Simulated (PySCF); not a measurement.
# CH6N2Si: core binding energies at several levels of theory, part 2 of 3

PySCF 2.14.0. Atoms count from 0. Earlier steps stand in the parts before.

## (6) X-ray photoelectron lines: PBE, X2C

What the job is given:

```
{"job": {"kind": "xps", "xc": "PBE"}, "charge": 0, "multiplicity": 1}
C      1.968163    -0.408510    -0.191148
N      0.874530    -0.079004    -0.725660
Si    -0.487057     0.619848     0.153661
N     -1.959633    -0.250318    -0.041421
H      2.787357    -0.845148    -0.795049
H      2.199010    -0.296415     0.893117
H     -0.175303     0.663571     1.621485
H     -0.674657     1.984597    -0.412862
H     -2.076072    -1.141555     0.428076
H     -2.404621    -0.268091    -0.952710
```

With the program's defaults for keys left out, this is: delta-SCF UKS PBE, pcX-2 on the ionised atom, pcseg-1 elsewhere, spin-free X2C.

Standard output:

```text
ground state, core basis on atom 0 (C), 121 functions
  cycle   1  E = -440.91412305  |g| = 5.65e-01
  cycle   2  E = -440.65339034  |g| = 1.18e+00
  cycle   3  E = -440.97665438  |g| = 2.19e-01
  cycle   4  E = -440.98724259  |g| = 7.10e-02
  cycle   5  E = -440.98829879  |g| = 2.56e-02
  cycle   6  E = -440.98845437  |g| = 6.31e-03
  cycle   7  E = -440.98846601  |g| = 8.81e-04
  cycle   8  E = -440.98846705  |g| = 1.60e-04
  E(ground) = -440.98865151 Eh
hole in C 1s of atom 0
  cycle   1  E = -429.72986324  |g| = 1.51e+00
  cycle   2  E = -427.18955745  |g| = 2.42e+00
  cycle   3  E = -429.73635121  |g| = 1.05e+00
  cycle   4  E = -430.17908359  |g| = 5.05e-01
  cycle   5  E = -430.23655230  |g| = 3.48e-01
  cycle   6  E = -430.28556035  |g| = 1.12e-01
  cycle   7  E = -430.29287497  |g| = 1.60e-02
  cycle   8  E = -430.29294055  |g| = 1.46e-02
  cycle   9  E = -430.29308789  |g| = 4.49e-03
  cycle  10  E = -430.29310411  |g| = 9.42e-04
  cycle  11  E = -430.29310463  |g| = 3.99e-04
  E(ion) = -430.29320745 Eh   <S^2> = 0.7923   hole on atom = 1.000   binding energy = 291.038 eV
ground state, core basis on atom 1 (N), 121 functions
  cycle   1  E = -440.99986676  |g| = 9.39e-02
  cycle   2  E = -440.99812965  |g| = 9.37e-02
  cycle   3  E = -440.99818067  |g| = 9.26e-02
  cycle   4  E = -441.00010299  |g| = 3.47e-03
  cycle   5  E = -441.00010608  |g| = 1.01e-03
  cycle   6  E = -441.00010841  |g| = 3.32e-04
  E(ground) = -441.00028421 Eh
hole in N 1s of atom 1
  cycle   1  E = -425.46492325  |g| = 1.88e+00
  cycle   2  E = -422.72965725  |g| = 2.66e+00
  cycle   3  E = -425.51269570  |g| = 1.13e+00
  cycle   4  E = -426.11352914  |g| = 3.95e-01
  cycle   5  E = -426.16014620  |g| = 1.80e-01
  cycle   6  E = -426.16333214  |g| = 1.14e-01
  cycle   7  E = -426.17381474  |g| = 1.30e-02
  cycle   8  E = -426.17390356  |g| = 2.68e-03
  cycle   9  E = -426.17390629  |g| = 1.67e-03
  cycle  10  E = -426.17390858  |g| = 6.60e-04
  cycle  11  E = -426.17390948  |g| = 2.57e-04
  E(ion) = -426.17396630 Eh   <S^2> = 0.7678   hole on atom = 1.000   binding energy = 403.445 eV
ground state, core basis on atom 2 (Si), 132 functions
  cycle   1  E = -441.06065842  |g| = 2.70e-01
  cycle   2  E = -441.06030503  |g| = 7.10e-02
  cycle   3  E = -441.05863815  |g| = 1.07e-01
  cycle   4  E = -441.06078827  |g| = 3.84e-02
  cycle   5  E = -441.06111986  |g| = 5.99e-03
  cycle   6  E = -441.06113007  |g| = 1.12e-03
  cycle   7  E = -441.06113059  |g| = 3.27e-04
  E(ground) = -441.06123017 Eh
hole in Si 1s of atom 2
  cycle   1  E = -372.23143182  |g| = 4.42e+00
  cycle   2  E = -371.95434217  |g| = 2.44e+00
  cycle   3  E = -372.63768576  |g| = 1.07e+00
  cycle   4  E = -373.17000503  |g| = 5.21e-01
  cycle   5  E = -373.24792042  |g| = 3.67e-01
  cycle   6  E = -373.30633250  |g| = 8.47e-02
  cycle   7  E = -373.30971249  |g| = 2.45e-02
  cycle   8  E = -373.30994409  |g| = 1.22e-02
  cycle   9  E = -373.31001692  |g| = 1.91e-03
  cycle  10  E = -373.31001860  |g| = 3.16e-04
  E(ion) = -373.31013473 Eh   <S^2> = 0.7514   hole on atom = 1.000   binding energy = 1843.601 eV
hole in Si 2p of atom 2
  cycle   1  E = -436.82019948  |g| = 1.23e+00
  cycle   2  E = -436.46022269  |g| = 1.34e+00
  cycle   3  E = -437.04613843  |g| = 4.20e-01
  cycle   4  E = -437.13074640  |g| = 1.77e-01
  cycle   5  E = -437.13882207  |g| = 1.21e-01
  cycle   6  E = -437.14495404  |g| = 3.43e-02
  cycle   7  E = -437.14556523  |g| = 6.22e-03
  cycle   8  E = -437.14558111  |g| = 2.09e-03
  cycle   9  E = -437.14558352  |g| = 3.67e-04
  E(ion) = -437.14571330 Eh   <S^2> = 0.7517   hole on atom = 1.002   binding energy = 106.547 eV
  2p3/2 = 106.323 eV   2p1/2 = 106.947 eV
ground state, core basis on atom 3 (N), 121 functions
  cycle   1  E = -440.99967907  |g| = 9.21e-02
  cycle   2  E = -440.99959360  |g| = 3.01e-02
  cycle   3  E = -440.99940470  |g| = 4.29e-02
  cycle   4  E = -440.99980301  |g| = 8.29e-03
  cycle   5  E = -440.99982013  |g| = 3.04e-03
  cycle   6  E = -440.99982022  |g| = 5.07e-04
  cycle   7  E = -440.99982018  |g| = 1.30e-04
  E(ground) = -441.00003738 Eh
hole in N 1s of atom 3
  cycle   1  E = -425.46406799  |g| = 1.88e+00
  cycle   2  E = -422.98535829  |g| = 2.60e+00
  cycle   3  E = -425.73845496  |g| = 9.15e-01
  cycle   4  E = -425.99043637  |g| = 5.82e-01
  cycle   5  E = -426.09240309  |g| = 3.58e-01
  cycle   6  E = -426.15310613  |g| = 8.17e-02
  cycle   7  E = -426.15653890  |g| = 1.67e-02
  cycle   8  E = -426.15667531  |g| = 3.93e-03
  cycle   9  E = -426.15668587  |g| = 8.84e-04
  cycle  10  E = -426.15668665  |g| = 1.69e-04
  E(ion) = -426.15689095 Eh   <S^2> = 0.7582   hole on atom = 1.000   binding energy = 403.903 eV
```

Run time: 8.8 s. Hardware: 1 thread of Arm Neoverse V2, shared host; peak memory 0.44 GiB.

Binding energies by hole, beside the orbital energy of the ground state; the difference holds orbital relaxation and, for a density functional, its self-interaction error:

```tsv
hole	stands for	environment	ΔSCF (eV; 2p as the shell's mean)	−ε (eV)	⟨S²⟩
C1s on C0	C0	C=N carbon	291.04	270.5	0.792
N1s on N1	N1	imine nitrogen	403.44	380.3	0.768
Si1s on Si2	Si2	silicon bonded to 2 N, 2 H	1843.60	1783.6	0.751
Si2p on Si2	Si2	silicon bonded to 2 N, 2 H	106.53	94.1	0.752
N1s on N3	N3	nitrogen bonded to Si, 2 H	403.90	380.3	0.758
```

With the spin-orbit splitting: Si2 2p3/2 106.32, 2p1/2 106.95 eV. The table gives each 2p level as the mean over the whole 2p shell (two parts 2p3/2, one part 2p1/2), which differs a little from the single hole in the log.

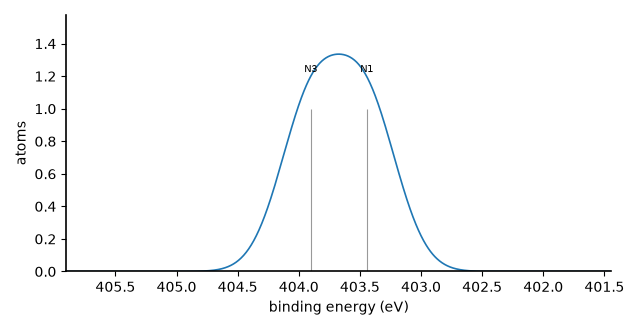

The N1s photoelectron lines, weighted by the number of atoms. Lines are broadened to a width of 0.60 eV (Gaussian).

## (7) X-ray photoelectron lines: HF, X2C

The job, as its differences from that of step 6:

```diff
@@ -1,2 +1,2 @@
-{"job": {"kind": "xps", "xc": "PBE"}, "charge": 0, "multiplicity": 1}
+{"job": {"kind": "xps", "xc": "HF"}, "charge": 0, "multiplicity": 1}
 C      1.968163    -0.408510    -0.191148
```

With the program's defaults for keys left out, this is: delta-SCF UKS HF, pcX-2 on the ionised atom, pcseg-1 elsewhere, spin-free X2C.

Standard output:

```text
ground state, core basis on atom 0 (C), 121 functions
  cycle   1  E = -439.73308298  |g| = 4.36e-01
  cycle   2  E = -439.78240349  |g| = 2.31e-01
  cycle   3  E = -439.79374306  |g| = 6.43e-02
  cycle   4  E = -439.79517463  |g| = 1.70e-02
  cycle   5  E = -439.79528701  |g| = 5.88e-03
  cycle   6  E = -439.79531023  |g| = 2.95e-03
  cycle   7  E = -439.79531628  |g| = 9.91e-04
  cycle   8  E = -439.79531693  |g| = 2.64e-04
  E(ground) = -439.79531693 Eh
hole in C 1s of atom 0
  cycle   1  E = -428.49624935  |g| = 1.48e+00
  cycle   2  E = -428.78979104  |g| = 8.89e-01
  cycle   3  E = -429.04095799  |g| = 1.70e-01
  cycle   4  E = -429.05413888  |g| = 6.05e-02
  cycle   5  E = -429.05653866  |g| = 2.78e-02
  cycle   6  E = -429.05868390  |g| = 2.19e-02
  cycle   7  E = -429.06056842  |g| = 2.00e-02
  cycle   8  E = -429.06245032  |g| = 1.83e-02
  cycle   9  E = -429.06647353  |g| = 9.56e-03
  cycle  10  E = -429.06681990  |g| = 3.66e-03
  cycle  11  E = -429.06687027  |g| = 2.02e-03
  cycle  12  E = -429.06686916  |g| = 1.43e-03
  cycle  13  E = -429.06687780  |g| = 7.96e-04
  cycle  14  E = -429.06688097  |g| = 1.97e-04
  E(ion) = -429.06688097 Eh   <S^2> = 1.1266   hole on atom = 1.000   binding energy = 291.936 eV
ground state, core basis on atom 1 (N), 121 functions
  cycle   1  E = -439.80924368  |g| = 3.30e-02
  cycle   2  E = -439.80935200  |g| = 9.20e-03
  cycle   3  E = -439.80936494  |g| = 5.35e-03
  cycle   4  E = -439.80937094  |g| = 4.23e-04
  E(ground) = -439.80937094 Eh
hole in N 1s of atom 1
  cycle   1  E = -424.25883573  |g| = 1.84e+00
  cycle   2  E = -424.61457314  |g| = 1.13e+00
  cycle   3  E = -424.96384937  |g| = 1.39e-01
  cycle   4  E = -424.97166194  |g| = 3.55e-02
  cycle   5  E = -424.97266352  |g| = 1.95e-02
  cycle   6  E = -424.97352499  |g| = 1.15e-02
  cycle   7  E = -424.97391187  |g| = 7.93e-03
  cycle   8  E = -424.97414936  |g| = 5.12e-03
  cycle   9  E = -424.97428288  |g| = 1.78e-03
  cycle  10  E = -424.97429912  |g| = 4.47e-04
  E(ion) = -424.97429912 Eh   <S^2> = 0.8280   hole on atom = 1.000   binding energy = 403.683 eV
ground state, core basis on atom 2 (Si), 132 functions
  cycle   1  E = -439.87025358  |g| = 7.76e-02
  cycle   2  E = -439.87060276  |g| = 1.44e-02
  cycle   3  E = -439.87063288  |g| = 8.03e-03
  cycle   4  E = -439.87064659  |g| = 1.27e-03
  cycle   5  E = -439.87064717  |g| = 4.16e-04
  E(ground) = -439.87064717 Eh
hole in Si 1s of atom 2
  cycle   1  E = -370.91880372  |g| = 4.32e+00
  cycle   2  E = -371.84724772  |g| = 1.01e+00
  cycle   3  E = -371.95326525  |g| = 1.11e-01
  cycle   4  E = -371.95759279  |g| = 3.47e-02
  cycle   5  E = -371.95819217  |g| = 7.66e-03
  cycle   6  E = -371.95825693  |g| = 4.03e-03
  cycle   7  E = -371.95827792  |g| = 1.82e-03
  cycle   8  E = -371.95828502  |g| = 9.30e-04
  cycle   9  E = -371.95828693  |g| = 5.32e-04
  cycle  10  E = -371.95828771  |g| = 3.38e-04
  E(ion) = -371.95828771 Eh   <S^2> = 0.7543   hole on atom = 1.000   binding energy = 1847.989 eV
hole in Si 2p of atom 2
  cycle   1  E = -435.63427087  |g| = 1.21e+00
  cycle   2  E = -435.90859337  |g| = 4.13e-01
  cycle   3  E = -435.94549692  |g| = 4.75e-02
  cycle   4  E = -435.94660862  |g| = 2.03e-02
  cycle   5  E = -435.94688643  |g| = 7.37e-03
  cycle   6  E = -435.94696511  |g| = 4.48e-03
  cycle   7  E = -435.94700057  |g| = 2.06e-03
  cycle   8  E = -435.94701092  |g| = 1.13e-03
  cycle   9  E = -435.94701474  |g| = 7.43e-04
  cycle  10  E = -435.94701669  |g| = 5.51e-04
  cycle  11  E = -435.94701808  |g| = 4.62e-04
  E(ion) = -435.94701808 Eh   <S^2> = 0.7590   hole on atom = 1.002   binding energy = 106.767 eV
  2p3/2 = 106.575 eV   2p1/2 = 107.169 eV
ground state, core basis on atom 3 (N), 121 functions
  cycle   1  E = -439.80736561  |g| = 3.04e-02
  cycle   2  E = -439.80746739  |g| = 4.88e-03
  cycle   3  E = -439.80747348  |g| = 2.43e-03
  cycle   4  E = -439.80747486  |g| = 5.09e-04
  cycle   5  E = -439.80747500  |g| = 1.56e-04
  E(ground) = -439.80747500 Eh
hole in N 1s of atom 3
  cycle   1  E = -424.26214092  |g| = 1.84e+00
  cycle   2  E = -424.69532078  |g| = 9.80e-01
  cycle   3  E = -424.94485256  |g| = 1.01e-01
  cycle   4  E = -424.94844539  |g| = 2.07e-02
  cycle   5  E = -424.94896390  |g| = 1.15e-02
  cycle   6  E = -424.94913633  |g| = 5.67e-03
  cycle   7  E = -424.94917531  |g| = 1.81e-03
  cycle   8  E = -424.94918029  |g| = 6.89e-04
  cycle   9  E = -424.94918082  |g| = 2.53e-04
  E(ion) = -424.94918082 Eh   <S^2> = 0.7748   hole on atom = 1.000   binding energy = 404.315 eV
```

Run time: 8.5 s. Hardware: 1 thread of Arm Neoverse V2, shared host; peak memory 0.44 GiB.

Binding energies by hole, beside the orbital energy of the ground state; the difference holds orbital relaxation and, for a density functional, its self-interaction error:

```tsv
hole	stands for	environment	ΔSCF (eV; 2p as the shell's mean)	−ε (eV)	⟨S²⟩
C1s on C0	C0	C=N carbon	291.94 (doubtful)	307.5	1.127
N1s on N1	N1	imine nitrogen	403.68	423.1	0.828
Si1s on Si2	Si2	silicon bonded to 2 N, 2 H	1847.99	1876.3	0.754
Si2p on Si2	Si2	silicon bonded to 2 N, 2 H	106.77	115.3	0.759
N1s on N3	N3	nitrogen bonded to Si, 2 H	404.31	423.0	0.775
```

Doubtful: the ion did not converge, its hole moved, or its ⟨S²⟩ is well above 0.75.

With the spin-orbit splitting: Si2 2p3/2 106.57, 2p1/2 107.17 eV. The table gives each 2p level as the mean over the whole 2p shell (two parts 2p3/2, one part 2p1/2), which differs a little from the single hole in the log.

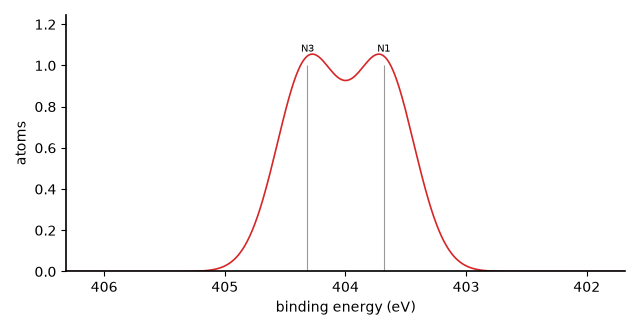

The N1s photoelectron lines, weighted by the number of atoms. Lines are broadened to a width of 0.60 eV (Gaussian).

## (8) X-ray photoelectron lines: SCAN, X2C

The job, as its differences from that of step 7:

```diff
@@ -1,2 +1,2 @@
-{"job": {"kind": "xps", "xc": "HF"}, "charge": 0, "multiplicity": 1}
+{"job": {"kind": "xps", "basis": "pcX-1"}, "charge": 0, "multiplicity": 1}
 C      1.968163    -0.408510    -0.191148
```

Level: delta-SCF UKS SCAN, pcX-1 on the ionised atom, pcseg-1 elsewhere, spin-free X2C.

Standard output:

```text
ground state, core basis on atom 0 (C), 100 functions
  cycle   1  E = -441.14788997  |g| = 5.82e-01
  cycle   2  E = -440.95245953  |g| = 1.05e+00
  cycle   3  E = -441.21549860  |g| = 1.87e-01
  cycle   4  E = -441.22328033  |g| = 5.77e-02
  cycle   5  E = -441.22403958  |g| = 1.86e-02
  cycle   6  E = -441.22411818  |g| = 6.00e-03
  cycle   7  E = -441.22412659  |g| = 1.29e-03
  cycle   8  E = -441.22412743  |g| = 3.22e-04
  E(ground) = -441.26436742 Eh
hole in C 1s of atom 0
  cycle   1  E = -429.92718199  |g| = 1.49e+00
  cycle   2  E = -427.77007641  |g| = 2.19e+00
  cycle   3  E = -429.99053178  |g| = 9.93e-01
  cycle   4  E = -430.41102473  |g| = 4.13e-01
  cycle   5  E = -430.45438520  |g| = 2.97e-01
  cycle   6  E = -430.48903239  |g| = 9.25e-02
  cycle   7  E = -430.49461325  |g| = 9.68e-03
  cycle   8  E = -430.49476914  |g| = 5.79e-03
  cycle   9  E = -430.49485232  |g| = 4.45e-03
  cycle  10  E = -430.49490963  |g| = 3.35e-03
  cycle  11  E = -430.49493204  |g| = 2.14e-03
  cycle  12  E = -430.49493796  |g| = 1.07e-03
  cycle  13  E = -430.49493956  |g| = 2.57e-04
  E(ion) = -430.53342693 Eh   <S^2> = 0.8357   hole on atom = 1.000   binding energy = 292.004 eV
ground state, core basis on atom 1 (N), 100 functions
  cycle   1  E = -441.22452503  |g| = 6.89e-02
  cycle   2  E = -441.21992467  |g| = 1.56e-01
  cycle   3  E = -441.22547999  |g| = 1.24e-02
  cycle   4  E = -441.22551453  |g| = 5.01e-03
  cycle   5  E = -441.22552011  |g| = 1.41e-03
  cycle   6  E = -441.22552044  |g| = 4.52e-04
  E(ground) = -441.26427723 Eh
hole in N 1s of atom 1
  cycle   1  E = -425.66126737  |g| = 1.86e+00
  cycle   2  E = -423.32891684  |g| = 2.40e+00
  cycle   3  E = -425.75507204  |g| = 1.09e+00
  cycle   4  E = -426.32244292  |g| = 3.35e-01
  cycle   5  E = -426.35897406  |g| = 1.44e-01
  cycle   6  E = -426.36642184  |g| = 5.27e-02
  cycle   7  E = -426.36842611  |g| = 8.91e-03
  cycle   8  E = -426.36847805  |g| = 4.93e-03
  cycle   9  E = -426.36849790  |g| = 2.48e-03
  cycle  10  E = -426.36850390  |g| = 1.02e-03
  cycle  11  E = -426.36850479  |g| = 2.56e-04
  E(ion) = -426.40627253 Eh   <S^2> = 0.7830   hole on atom = 1.000   binding energy = 404.307 eV
ground state, core basis on atom 2 (Si), 112 functions
  cycle   1  E = -441.32411150  |g| = 1.86e-01
  cycle   2  E = -441.32245273  |g| = 9.92e-02
  cycle   3  E = -441.31988726  |g| = 1.41e-01
  cycle   4  E = -441.32461520  |g| = 1.26e-02
  cycle   5  E = -441.32464275  |g| = 4.53e-03
  cycle   6  E = -441.32464742  |g| = 5.55e-04
  cycle   7  E = -441.32464632  |g| = 3.09e-04
  E(ground) = -441.32245736 Eh
hole in Si 1s of atom 2
  cycle   1  E = -372.38928920  |g| = 4.35e+00
  cycle   2  E = -372.52051495  |g| = 2.10e+00
  cycle   3  E = -373.04716577  |g| = 8.20e-01
  cycle   4  E = -373.36415825  |g| = 3.71e-01
  cycle   5  E = -373.41426759  |g| = 2.12e-01
  cycle   6  E = -373.43455751  |g| = 5.30e-02
  cycle   7  E = -373.43582361  |g| = 1.61e-02
  cycle   8  E = -373.43594163  |g| = 6.52e-03
  cycle   9  E = -373.43595823  |g| = 2.88e-03
  cycle  10  E = -373.43596297  |g| = 2.97e-04
  E(ion) = -373.44223313 Eh   <S^2> = 0.7521   hole on atom = 1.000   binding energy = 1847.115 eV
hole in Si 2p of atom 2
  cycle   1  E = -437.04871817  |g| = 1.23e+00
  cycle   2  E = -436.91518103  |g| = 1.10e+00
  cycle   3  E = -437.30056107  |g| = 3.33e-01
  cycle   4  E = -437.35582623  |g| = 1.33e-01
  cycle   5  E = -437.36122994  |g| = 8.16e-02
  cycle   6  E = -437.36421444  |g| = 2.14e-02
  cycle   7  E = -437.36445258  |g| = 3.63e-03
  cycle   8  E = -437.36445370  |g| = 2.91e-03
  cycle   9  E = -437.36445974  |g| = 3.10e-04
  E(ion) = -437.37340224 Eh   <S^2> = 0.7518   hole on atom = 1.003   binding energy = 107.459 eV
  2p3/2 = 107.268 eV   2p1/2 = 107.889 eV
ground state, core basis on atom 3 (N), 100 functions
  cycle   1  E = -441.22381326  |g| = 5.23e-02
  cycle   2  E = -441.22321746  |g| = 7.34e-02
  cycle   3  E = -441.22439613  |g| = 1.08e-02
  cycle   4  E = -441.22441448  |g| = 5.94e-03
  cycle   5  E = -441.22441879  |g| = 2.73e-03
  cycle   6  E = -441.22441849  |g| = 4.66e-04
  E(ground) = -441.26284692 Eh
hole in N 1s of atom 3
  cycle   1  E = -425.66036840  |g| = 1.85e+00
  cycle   2  E = -423.71374141  |g| = 2.34e+00
  cycle   3  E = -426.01796312  |g| = 8.22e-01
  cycle   4  E = -426.23026337  |g| = 4.87e-01
  cycle   5  E = -426.31405437  |g| = 2.64e-01
  cycle   6  E = -426.34806069  |g| = 6.03e-02
  cycle   7  E = -426.35003729  |g| = 1.24e-02
  cycle   8  E = -426.35012111  |g| = 3.24e-03
  cycle   9  E = -426.35012753  |g| = 1.33e-03
  cycle  10  E = -426.35012901  |g| = 2.70e-04
  E(ion) = -426.38775214 Eh   <S^2> = 0.7636   hole on atom = 1.000   binding energy = 404.772 eV
```

It took 11 s on 1 thread of Arm Neoverse V2, shared host; peak memory 0.44 GiB.

Binding energies by hole, beside the orbital energy of the ground state; the difference holds orbital relaxation and, for a density functional, its self-interaction error:

```tsv
hole	stands for	environment	ΔSCF (eV; 2p as the shell's mean)	−ε (eV)	⟨S²⟩
C1s on C0	C0	C=N carbon	292.00	275.0	0.836
N1s on N1	N1	imine nitrogen	404.31	385.3	0.783
Si1s on Si2	Si2	silicon bonded to 2 N, 2 H	1847.11	1793.6	0.752
Si2p on Si2	Si2	silicon bonded to 2 N, 2 H	107.47	96.4	0.752
N1s on N3	N3	nitrogen bonded to Si, 2 H	404.77	385.4	0.764
```

With the spin-orbit splitting: Si2 2p3/2 107.27, 2p1/2 107.89 eV. The table gives each 2p level as the mean over the whole 2p shell (two parts 2p3/2, one part 2p1/2), which differs a little from the single hole in the log.

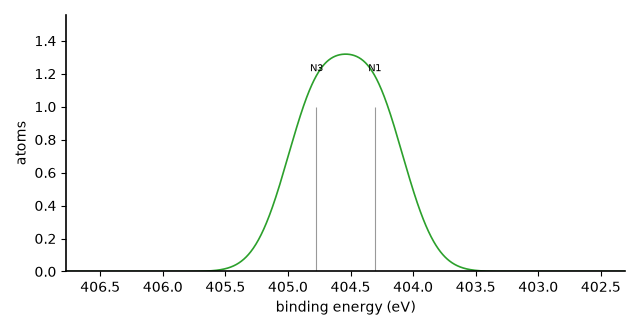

The N1s photoelectron lines, weighted by the number of atoms. Lines are broadened to a width of 0.60 eV (Gaussian).

(Part 2 of 3 ends here.)
